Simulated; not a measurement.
Consider C$_{6}$H$_{18}$Ga$_{2}$Te$_{2}$ ((Me2Ga-mu-TeMe)2).

```yaml
atoms:
  - { symbol: Ga, position_ang: [0.1752, -0.7030, 1.7273] }
  - { symbol: C, position_ang: [-1.3650, -1.8785, 2.1219] }
  - { symbol: C, position_ang: [1.7089, -0.3106, 2.9100] }
  - { symbol: Te, position_ang: [1.2843, -1.4851, -0.6394] }
  - { symbol: C, position_ang: [-0.5169, -2.2017, -1.6057] }
  - { symbol: Ga, position_ang: [0.9432, 1.1814, -1.1049] }
  - { symbol: C, position_ang: [-0.0265, 1.4050, -2.8136] }
  - { symbol: C, position_ang: [2.6567, 2.0194, -0.5888] }
  - { symbol: Te, position_ang: [-0.7916, 1.7140, 0.9262] }
  - { symbol: C, position_ang: [-2.5421, 0.9276, -0.0726] }
  - { symbol: H, position_ang: [-1.8482, -1.5521, 3.0567] }
  - { symbol: H, position_ang: [-2.1264, -1.8630, 1.3276] }
  - { symbol: H, position_ang: [-1.0284, -2.9191, 2.2548] }
  - { symbol: H, position_ang: [2.2378, -1.2411, 3.1705] }
  - { symbol: H, position_ang: [2.4314, 0.3709, 2.4357] }
  - { symbol: H, position_ang: [1.3607, 0.1583, 3.8441] }
  - { symbol: H, position_ang: [-0.2635, -3.1261, -2.1391] }
  - { symbol: H, position_ang: [-1.2796, -2.4078, -0.8455] }
  - { symbol: H, position_ang: [-0.8721, -1.4467, -2.3170] }
  - { symbol: H, position_ang: [-0.2055, 2.4764, -2.9988] }
  - { symbol: H, position_ang: [0.5726, 1.0079, -3.6488] }
  - { symbol: H, position_ang: [-1.0021, 0.8960, -2.8187] }
  - { symbol: H, position_ang: [2.9701, 1.7269, 0.4250] }
  - { symbol: H, position_ang: [3.4535, 1.7250, -1.2904] }
  - { symbol: H, position_ang: [2.5666, 3.1170, -0.6143] }
  - { symbol: H, position_ang: [-3.3039, 0.7097, 0.6855] }
  - { symbol: H, position_ang: [-2.9109, 1.6870, -0.7726] }
  - { symbol: H, position_ang: [-2.2784, 0.0124, -0.6153] }
```

Geometry: PBE0-D4/def2-SVP; core potentials replace the inner electrons of Te.

The calculation used RKS PBE0-D4/def2-TZVP.

Question: Predict the electron density and electron localisation function between the atoms.

Answer: C–Ga (1.98 Å): the density is about 0.77 e/Å³ at the midpoint; the ELF peaks at about 0.90 in the valence shell of C, 0.7 Å from its nucleus, and is about 0.55 at the midpoint.
C–H (1.10 Å): ρ at the midpoint is about 1.9 e/Å³; the ELF climbs to about 1 towards the hydrogen, as it does in any bond to H: an ordinary covalent bond to hydrogen.

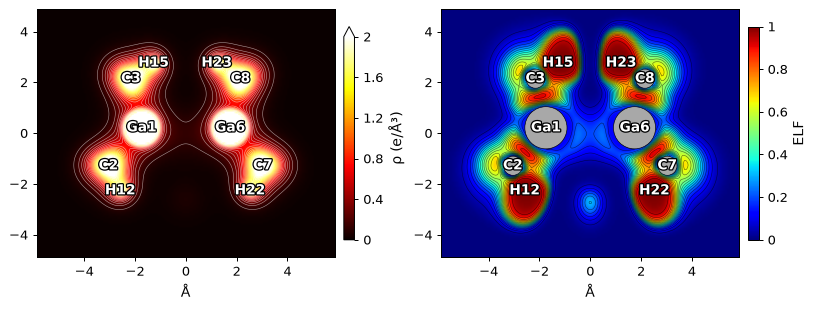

Computed electron density and electron localisation function on the plane of atoms Ga1, C3 and H15, in this order. Grey discs cover the atomic cores in the ELF map. 

The PBE0-D4/def2-TZVP single point behind this (28 atoms in its input) took 39 s of wall time on 4 threads of Arm Neoverse V2. Launch command: `dft run in.yaml --threads 4 --pin off --events-out ev --progress --plain --max-ram 6963MiB`. The host was shared, and the program was a development build.
